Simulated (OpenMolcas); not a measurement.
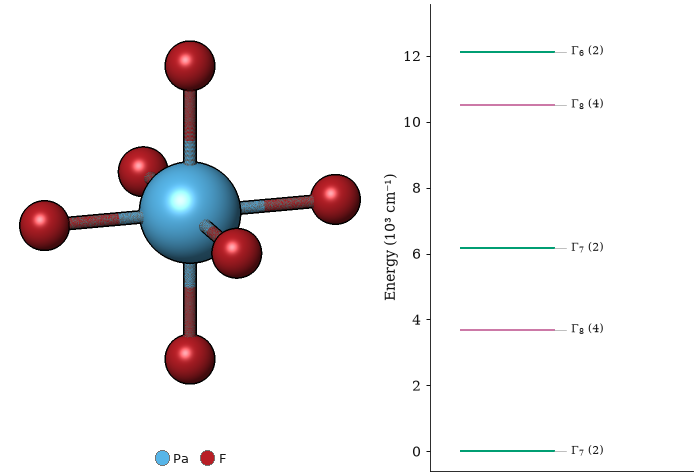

Pa⁴⁺ (5f) as a dopant in Cs₂NaYF₆, a cluster with its 6 nearest F⁻ at 2.199 Å (octahedron) embedded in model potentials and point charges; the geometry was set, not optimised, and its levels. Labels give the representation in O, Td, D4 or D3 as the site allows (double group for half-integer spin) where it could be assigned and, in brackets, the degeneracy; spin-free states, where drawn, share the zero of the spin-orbit levels. Computed with OpenMolcas: state-averaged CASSCF, active space 1 electron in the shell 5f, basis ANO-RCC-VDZP on all atoms, DKH2 scalar Hamiltonian, spin-orbit coupling by RASSI with atomic mean-field integrals.

Question: Give the ground level and the first gap.

Answer: The ground level is Γ₇, a Kramers doublet, 100 % from states of spin multiplicity 2. Its principal g values are 0.87, 0.87 and 0.87, isotropic. The next level lies at 3,690 cm⁻¹ (Γ₈). The lowest J multiplet spreads over 3,690 cm⁻¹. The active orbitals hold 94 to 100 % metal character (Löwdin), and the Mulliken charge of the metal is +2.66.

Note: covalent bonds, ligand orbitals missing from the active space; the geometry is set by hand, with no relaxation and no charge compensation.

Run time: the OpenMolcas run behind this (15 atoms in its input) took 19 s (wall time) on one thread of Arm Neoverse V2. Launch command: `OMP_NUM_THREADS=1 MOLCAS_MEM=2457 MOLCAS_PROJECT=a pymolcas a.inp > a.log`. The host was shared with other jobs, which can slow a run.
